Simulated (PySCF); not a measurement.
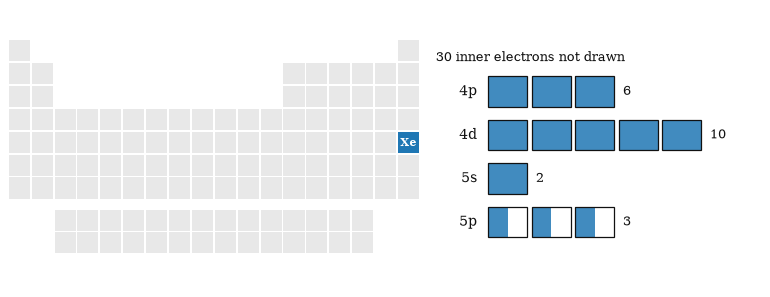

*Left, the place of xenon in the periodic table; right, the outer shells of the nominal configuration: a box for each of the 2l + 1 orbitals, shaded by the share of the shell that is filled, with the electron count at the right.*

# Run report: Xe³⁺, atomic calculation

Xe³⁺, configuration 1s2 2s2 2p6 3s2 3p6 3d10 4s2 4p6 4d10 5s2 5p3, multiplicity 4. Computed at this level: unrestricted BP86, STO-3G, non-relativistic, point nucleus (PySCF).

## Input file
```python
from pyscf import gto, scf, dft, mp, cc
import basis_set_exchange as bse
mol = gto.M(atom="Xe 0 0 0", charge=3, spin=3, symmetry="D2h",
            basis=gto.basis.parse(bse.get_basis("STO-3G", elements=["Xe"], fmt="nwchem", header=False)))
mf = dft.UKS(mol, xc="B88,P86")
mf.irrep_nelec = {'Ag': (9, 9), 'B1g': (2, 2), 'B2g': (2, 2), 'B3g': (2, 2), 'B1u': (4, 3), 'B2u': (4, 3), 'B3u': (4, 3)}
mf.kernel()
```

The script is an equivalent of what the driver set up; the driver started from orbitals of its own, so the log can be shorter than this script's would be, and it computed the properties (radii, ⟨L²⟩, response) afterwards. It held the occupations shell by shell, which the script's counts by irreducible representation don't always enforce.

The run was one of a batch that the task file lists, launched with:
```bash
OMP_NUM_THREADS=1 python <driver script> TASK.json OUT
```

## Log (extracts)
```
damping factor = 0
level_shift factor = 0
DIIS = <class 'pyscf.scf.diis.CDIIS'>
diis_start_cycle = 1
diis_space = 10
diis_damp = 0
SCF conv_tol = 1e-09
SCF conv_tol_grad = None
number electrons alpha = 27  beta = 24
XC functionals = B88,P86
    A. D. Becke.,  Phys. Rev. A 38, 3098 (1988)
    J. P. Perdew.,  Phys. Rev. B 33, 8822 (1986)
cycle= 1 E= -7162.49940798093  delta_E= -0.000693  |g|= 0.000769  |ddm|= 0.0236
cycle= 2 E= -7162.49940808611  delta_E= -1.05e-07  |g|= 1.03e-05  |ddm|= 0.000305
cycle= 3 E= -7162.49940808612  delta_E= -1.64e-11  |g|= 1.93e-09  |ddm|= 4.09e-06
converged SCF energy = -7162.49940808612  <S^2> = 3.75  2S+1 = 4
```

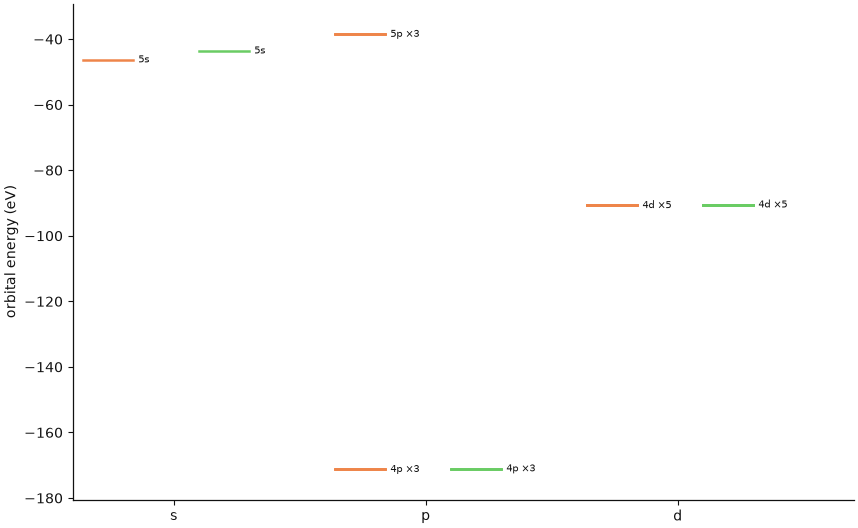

*Orbital energies of the mean field, from the top down to −171.2 eV, by angular momentum, α spin at the left of each column and β at the right; ×n counts the orbitals under one label.*

The highest filled orbital is 5p α at −38.5 eV, the lowest empty one p β at −35.8 eV.

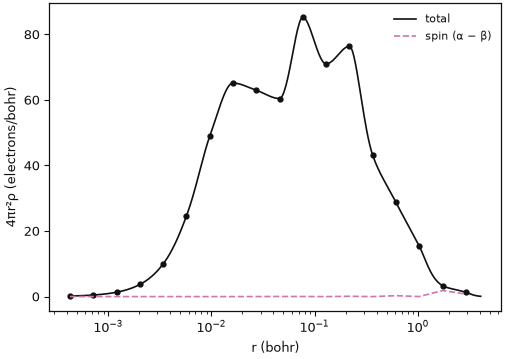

*Spherically averaged radial density 4πr²ρ of the mean field and its spin part; markers are the stored points, which are sparse, and the line is a monotone interpolation between them.*

The largest stored value is 85.2 electrons/bohr at r = 0.077 bohr. Root-mean-square radii of the shells: 3s 0.341, 4d 0.840, 4s 0.841, 4p 0.853, 5s 2.29, 5p 2.29 bohr.

## Outcome

```tsv
quantity	value
outcome	converged
total energy	−7162.4994 hartree
kinetic energy	7155.0855 hartree
⟨S²⟩	3.750
SCF iterations	3
hardware	1 thread of Arm Neoverse V1, 23 GiB of memory available, shared host
```

## What is odd here

One thing in this input was made odd on purpose: minimal basis. The program ran to the end. Its numbers are those of this setting; this run alone doesn't show how far the oddity moves them. Relativity is left out, which matters for an atom this heavy.

Run time: the PySCF run behind this took 0.19 s (wall time) on one thread of Arm Neoverse V1. The machine was shared, so the time is rough. Work shared with other runs, such as the integrals, isn't counted.
